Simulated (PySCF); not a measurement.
NMR shielding calculation of C6H15FGa (charge −1)

- system: C6H15FGa, charge −1
- method: GIAO PBE0/pcSseg-1 NMR shielding, non-relativistic, gas phase (PySCF 2.14.0)

The geometry comes from this level: PBE0-D3(BJ)/ma-def2-SVP. Figures and captions count atoms from 1; the log counts them from 0 in places.

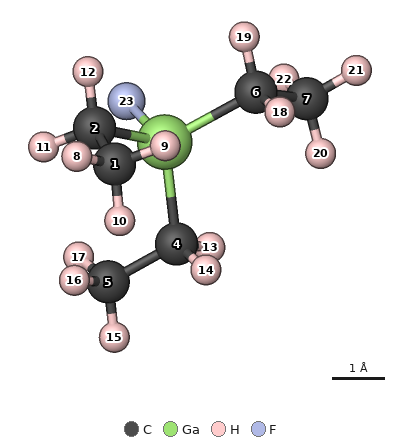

*The structure as given in the input (ball-and-stick view, seen at a tilt; atoms are numbered from 1 in the order of the input). Sticks mark near contacts.*

Bond lengths as drawn: C–C 1.53 Å, C–Ga 2.03 Å, C–H 1.10 to 1.11 Å and F–Ga 1.88 Å.

## Input
```
{"job": {"kind": "nmr", "xc": "PBE0", "basis": "pcSseg-1", "pop": false}, "charge": -1, "multiplicity": 1}
C     -1.068318     2.344082     0.592946
C     -0.530766     1.890947    -0.762020
Ga     0.351743     0.064223    -0.709904
C     -0.938641    -1.385330    -0.111711
C     -2.261057    -1.383252    -0.872441
C      2.112128     0.037716     0.297697
C      2.824692    -1.310966     0.259255
H     -1.547869     3.344209     0.580480
H     -0.267811     2.388455     1.353272
H     -1.822829     1.637725     0.983363
H     -1.350713     1.860650    -1.503635
H      0.196620     2.628275    -1.149915
H     -0.435725    -2.363119    -0.232369
H     -1.123894    -1.276931     0.975221
H     -2.964055    -2.183956    -0.563222
H     -2.796685    -0.425223    -0.747670
H     -2.091841    -1.502543    -1.956278
H      1.931974     0.342693     1.347314
H      2.762774     0.821533    -0.134274
H      2.206890    -2.105571     0.713801
H      3.799949    -1.323392     0.787860
H      3.014894    -1.625319    -0.781022
F      0.788329    -0.365600    -2.483993
```

The first line tells a small driver script what to run in PySCF; the rest is the geometry in Å.

Machine: 1 CPU thread, shared host.

Launch command:
```bash
OMP_NUM_THREADS=1 python <driver script> task.json out
```

## The program's output
```
coarse grid: 80880 points
cycle   1  E = -2261.3474885079  dE = -4.771e-01  |g| = 1.255e+00  |ddm| = 4.112e+00
cycle   2  E = -2261.1308470066  dE =  2.166e-01  |g| = 1.730e+00  |ddm| = 2.612e+00
cycle   3  E = -2261.5720943411  dE = -4.412e-01  |g| = 2.210e-01  |ddm| = 1.770e+00
cycle   4  E = -2261.5792223676  dE = -7.128e-03  |g| = 7.262e-02  |ddm| = 2.312e-01
cycle   5  E = -2261.5801679693  dE = -9.456e-04  |g| = 1.015e-02  |ddm| = 6.518e-02
cycle   6  E = -2261.5801925273  dE = -2.456e-05  |g| = 2.788e-03  |ddm| = 1.501e-02
cycle   7  E = -2261.5801939599  dE = -1.433e-06  |g| = 9.749e-04  |ddm| = 3.592e-03
final grid: 172728 points
cycle   8  E = -2261.5802184941  dE = -1.960e-07  |g| = 1.229e-03  |ddm| = 3.994e-03
cycle   9  E = -2261.5802183185  dE =  1.756e-07  |g| = 1.598e-03  |ddm| = 2.152e-03
cycle  10  E = -2261.5802187542  dE = -4.357e-07  |g| = 1.429e-04  |ddm| = 1.245e-03
cycle  11  E = -2261.5802187573  dE = -3.085e-09  |g| = 1.217e-05  |ddm| = 1.193e-04
cycle  12  E = -2261.5802187574  dE = -3.092e-11  |g| = 5.395e-06  |ddm| = 2.667e-05
```

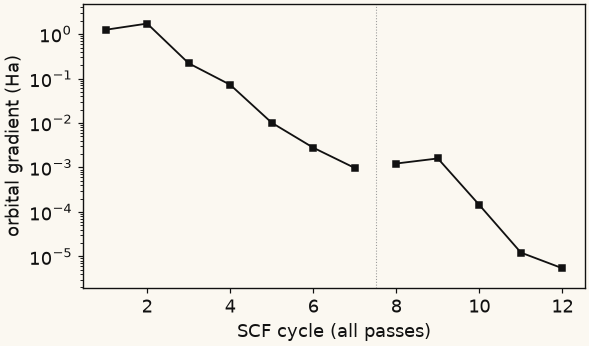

*Convergence of the self-consistent field: orbital gradient against the SCF cycle. The dotted line marks the change from a coarse to the final integration grid.*

The first 7 cycles use a coarse grid, the final grid takes over at cycle 8, and the field converges after 12 cycles in all.

```
converged SCF energy = -2261.5802187574

GIAO shielding tensors (ppm)
atom      isotropic    diamagn.    paramagn.     s11        s22        s33       span
  0 C      170.025     245.979     -75.954    159.839    165.168    185.070     25.232
  1 C      181.450     252.201     -70.751    172.943    175.967    195.440     22.497
  2 Ga    1409.545    2637.626   -1228.081   1386.130   1411.709   1430.794     44.664
  3 C      183.312     253.301     -69.989    169.815    185.860    194.259     24.444
  4 C      170.362     244.281     -73.919    159.185    166.908    184.993     25.807
  5 C      179.965     253.244     -73.279    171.324    183.564    185.006     13.682
  6 C      170.307     243.849     -73.542    158.512    167.462    184.947     26.435
  7 H       30.232      28.192       2.041     24.855     27.318     38.524     13.669
  8 H       30.507      31.434      -0.926     25.281     30.224     36.018     10.737
  9 H       30.413      31.705      -1.292     25.155     30.514     35.570     10.414
 10 H       31.283      32.771      -1.488     27.701     29.654     36.494      8.793
 11 H       31.710      32.485      -0.775     27.228     30.317     37.586     10.358
 12 H       31.340      33.380      -2.041     25.721     31.462     36.836     11.115
 13 H       31.813      34.271      -2.458     27.704     30.508     37.226      9.521
 14 H       30.240      28.030       2.210     24.582     27.657     38.480     13.898
 15 H       30.322      30.846      -0.524     24.771     30.626     35.568     10.797
 16 H       30.048      29.758       0.291     25.082     29.207     35.856     10.774
 17 H       31.685      33.990      -2.305     26.725     31.411     36.918     10.193
 18 H       31.652      32.789      -1.136     26.465     31.026     37.465     11.001
 19 H       30.469      30.834      -0.365     24.968     30.685     35.755     10.787
 20 H       30.301      27.459       2.842     24.600     27.775     38.529     13.930
 21 H       29.989      29.539       0.449     24.929     29.444     35.593     10.665
 22 F      436.749     478.343     -41.595    417.377    439.046    453.823     36.446
```

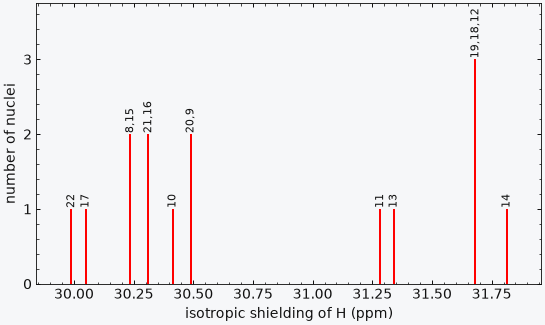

*Isotropic shieldings of the hydrogen nuclei in this fixed geometry, labelled by atom number; shielding grows to the right, so chemical shift grows to the left.*

The least shielded is H22 (30.0 ppm), the most shielded H14 (31.8 ppm).

## Key numbers

- outcome: converged
- total energy: −2261.580219 hartree
- HOMO: −1.97 eV
- LUMO: 4.85 eV
- isotropic shielding, C: 170.0 to 183.3 ppm
- isotropic shielding, Ga: 1409.5 ppm
- isotropic shielding, H: 30.0 to 31.8 ppm
- isotropic shielding, F: 436.7 ppm
- wall time: 49 s
- peak memory: 1.3 GiB

## Notes

Spin–orbit coupling is left out, which matters for the heavy atoms.
